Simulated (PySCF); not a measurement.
C₂H₈N₂Si₂ (SMILES N#C[C@H]([SiH3])[SiH2]N)

Input

```
{"job": {"kind": "nmr", "xc": "PBE0", "basis": "pcSseg-1"}, "charge": 0, "multiplicity": 1}
N     -0.096177     2.716853     0.519718
C     -0.391212     1.704685     0.066512
C     -0.701571     0.425590    -0.460157
Si    -1.653345    -0.582443     0.860417
Si     0.937293    -0.379812    -1.048466
N      1.962899    -0.315257     0.326502
H     -1.349381     0.561387    -1.328925
H     -0.816424    -0.763755     2.042493
H     -2.001487    -1.867772     0.251621
H     -2.877154     0.144056     1.209661
H      0.720870    -1.792827    -1.351619
H      1.386734     0.341624    -2.249618
H      2.876514    -0.735512     0.284304
H      2.001764     0.542708     0.855392
```

Run with:

```sh
OMP_NUM_THREADS=1 python probes_run.py task.json out
```

Geometry: GFN2-xTB.

Method: PySCF 2.14.0, PBE0/pcSseg-1, SCF density, gas phase, non-relativistic.

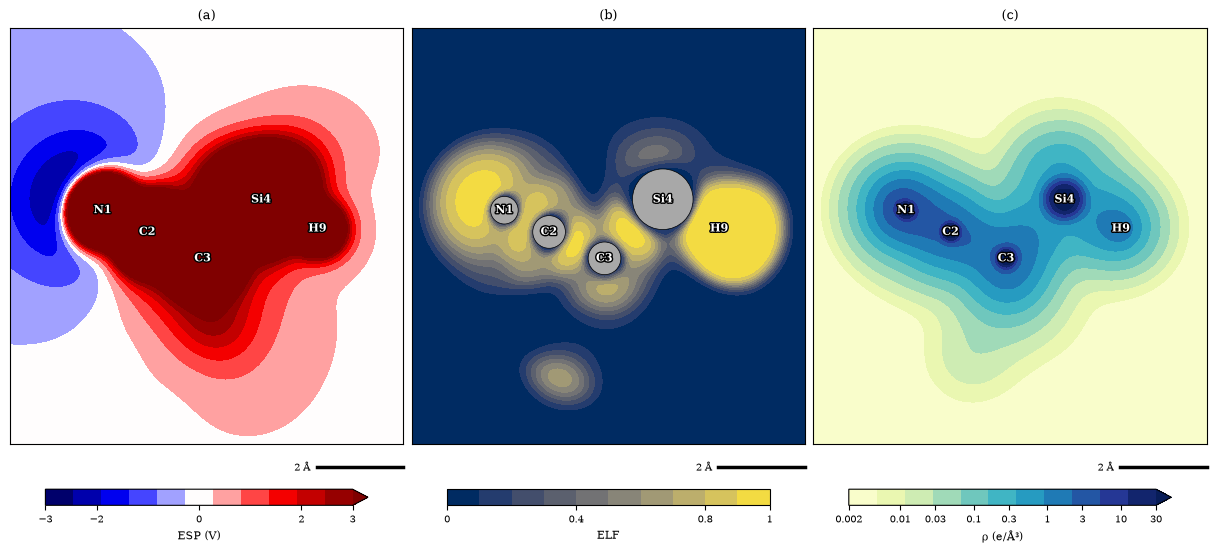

Figure 1. (a) molecular electrostatic potential; (b) electron localisation function; (c) electron density on the plane of atoms C3, Si4 and H9. Grey discs cover the atomic cores in the ELF map.

What do the fields say about this system?

Answer. The section cuts through N, C, Si and H sites.
C–N (1.15 Å): the density is about 3.5 e/Å³ at the midpoint; the ELF peaks at about 0.85 between the atoms (a multiple bond).
C–C (1.42 Å): ρ at the midpoint is about 1.9 e/Å³; the ELF peaks at about 0.95 between the atoms (localised, covalent bonding).
C–Si (1.91 Å): ρ is about 0.86 e/Å³ halfway; the ELF peaks at about 0.95 between the atoms; a covalent bond.
Si–H (1.46 Å): the density is about 0.81 e/Å³ at the midpoint; the ELF climbs to about 1 towards the hydrogen, as it does in any bond to H.
The ELF also peaks beside N1, away from the bonds: lone-pair regions.
In this plane, outside the dense part of the molecule, the potential is most negative (−2.4 V) near N1.

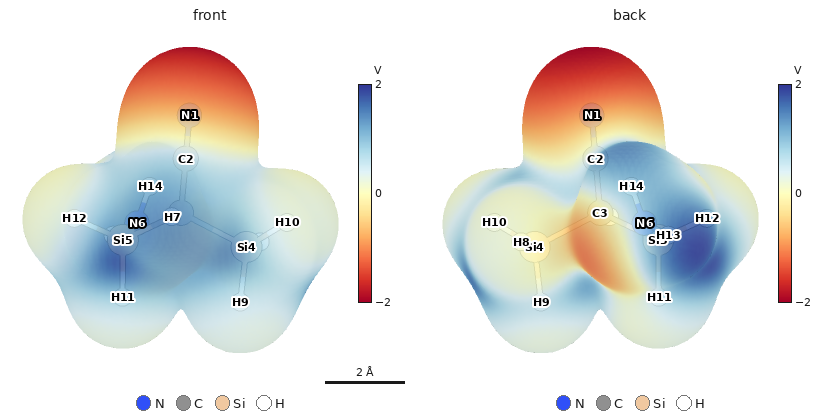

Figure 2. The molecular electrostatic potential painted on the density surface at 0.002 e/bohr³, seen from the front and from behind; red is negative and blue positive.

Which sites attract a positive test charge, and which a negative one?

Answer. A positive charge is drawn to the negative regions and a negative charge to the positive ones. The most negative region (about −1.9 V) lies over N1, the most positive (about +1.9 V) over Si5 and H13. N1 is a likely acceptor of a hydrogen bond.

What dipole moment does the calculation give?

Answer. Its dipole moment is 3.40 D.

Time and hardware: the PBE0/pcSseg-1 NMR shielding run behind this (14 atoms in its input) took 44 s on one thread of Arm Neoverse N1, with a peak memory of 0.79 GiB. The host was shared with other jobs.
